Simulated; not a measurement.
## Electronic structure of ZrSi$_{2}$Sb$_{4}$ in real space

```cif
data_structure
_symmetry_space_group_name_H-M 'P 1'
_symmetry_Int_Tables_number 1
_cell_length_a 5.6166
_cell_length_b 5.6166
_cell_length_c 6.5915
_cell_angle_alpha 90.000
_cell_angle_beta 90.000
_cell_angle_gamma 90.000
_cell_volume 207.93
loop_
_atom_site_label
_atom_site_type_symbol
_atom_site_fract_x
_atom_site_fract_y
_atom_site_fract_z
_atom_site_occupancy
Zr1 Zr 0.00000 0.00000 0.00000 1
Si1 Si 0.50000 0.00000 0.50000 1
Si2 Si 0.00000 0.50000 0.50000 1
Sb1 Sb 0.71452 0.28548 0.74806 1
Sb2 Sb 0.28548 0.28548 0.25194 1
Sb3 Sb 0.28548 0.71452 0.74806 1
Sb4 Sb 0.71452 0.71452 0.25194 1
```

Space group P-42m; a cell that goes back to a database of computed crystals (as listed there, or changed since), not necessarily the ambient phase; started from the CdIn2Se4-111 prototype, which need not be the ambient phase.

These are results of an electronic-structure code, DFT, PBEsol, plane waves, PAW, not measurements.

Core electrons are frozen (PAW), and the valence fields are smoothed inside the atomic spheres.

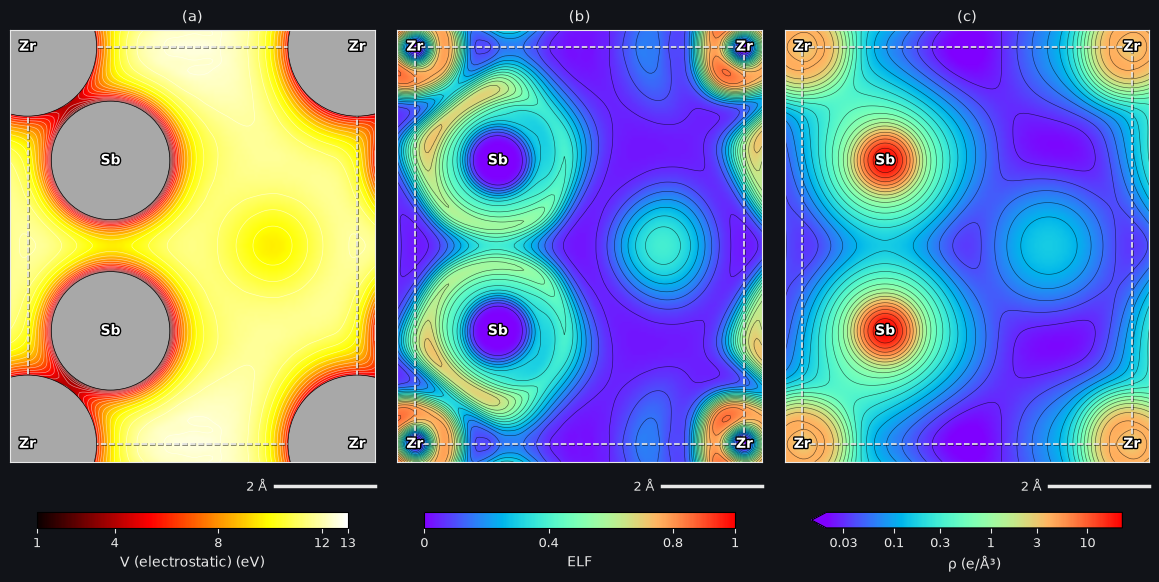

Figure 1. (a) electrostatic potential energy of an electron; (b) electron localisation function; (c) valence pseudo-density on the (11̄0) plane of the conventional cell. Grey discs cover the atomic cores in the potential map.

What do the fields say about this system?

- Atoms in the plane: Zr and Sb.
- Zr–Sb (2.81 Å): the density is about 0.4 e/Å³ at the midpoint; the ELF peaks at about 0.70 in the valence shell of Sb, 1.3 Å from its nucleus, and is about 0.60 at the midpoint.
- Between the atoms the lowest density in this plane is 0.02 e/Å³.
- The features right at Zr lie inside the PAW spheres, where the map follows smoothed inner orbitals and isn't to be read closely.
- Outside the cores the potential energy rises away from the atoms and is highest about 2.7 Å from the nearest atoms; its zero is arbitrary.

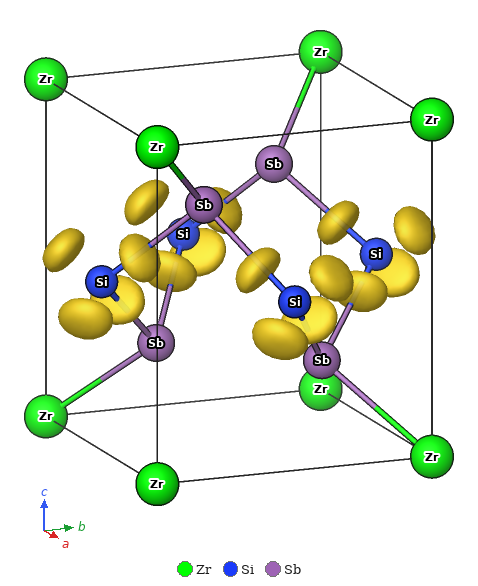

Figure 2. Isosurface of the electron localisation function at 0.8 (yellow), seen slightly off an axis. Core shells and regions of very low density are left out. Sticks mark near contacts.

Where are the electrons localised?

At this value the surface marks out eight lobes of the valence shell of Si pointing towards Sb (polar bonds), counted in one cell of 7 atoms. Any copies at cell faces, edges or corners count once.


Si–Sb (2.59 Å): the ELF peaks at about 0.90 in the valence shell of Si, 0.9 Å from its nucleus, and is about 0.75 at the midpoint.

The PBEsol relaxation behind this (7 atoms in its input) took 47 s on 4 threads of Arm Neoverse V1, with a peak memory of 0.61 GiB. Launch command: `dft run input.yaml --threads 4 --pin off --max-ram 4608MiB --backend cpu --events-out ev --progress --plain --runs-dir out`. The host was shared, and the program was a development build.
